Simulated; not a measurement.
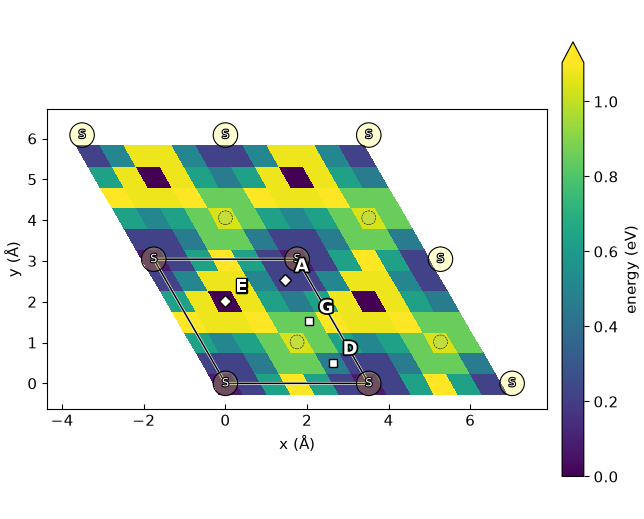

F on a two-dimensional sheet of HfS₂ of the 1H type (3 atoms of substrate and one adsorbate in a 1 × 1 cell). F is moved over the surface cell; relaxed at each place: the height of the adsorbate's atoms; substrate rigid; the origin of the map has the adsorbate above S2. Places are given modulo a cell vector. The map is drawn in real space over the plane of the surface. Grid: 6 × 6 points; 10 points were computed and 26 follow by symmetry. All energies are given in eV relative to the lowest grid point. Energies and slopes of some neighbouring points disagree (a jump in structure or state, or too coarse a mesh). At some places the adsorbate sinks to or below the level of the top layer. The magnetic moment jumps between some neighbouring points. With one adsorbate in each 1 × 1 cell, its nearest image is 3.5 Å away, so neighbouring adsorbates interact. The calculation used DFT PBE+D3(BJ), scalar-relativistic, plane waves, PAW. Settings: cutoff 420 eV, k-mesh 9×9×1, gaussian smearing 0.05 eV, spin-polarised.

In the figure: one coloured cell a grid point, labelled circles for the atoms of the top layer and small ones for the second layer, the outline of one cell of the 2 × 2 shown, one colour for all values above the top of the scale, lettered points.

> Rank the lettered points by energy, lowest first.

E (0.00 eV), A (0.22 eV), D (0.46 eV), G (0.85 eV).

PAW datasets: the set soft_1.

Time and hardware: a run of the calculation behind this (4 atoms in its input) took 36 min (wall time) on one thread of Arm Neoverse V1. Command: `dft run input.yaml --threads 1 --pin off --max-ram 3072MiB --backend cpu --events-out ev --progress --plain --runs-dir out`. The host was shared, so the time is rough. The program was a development build.
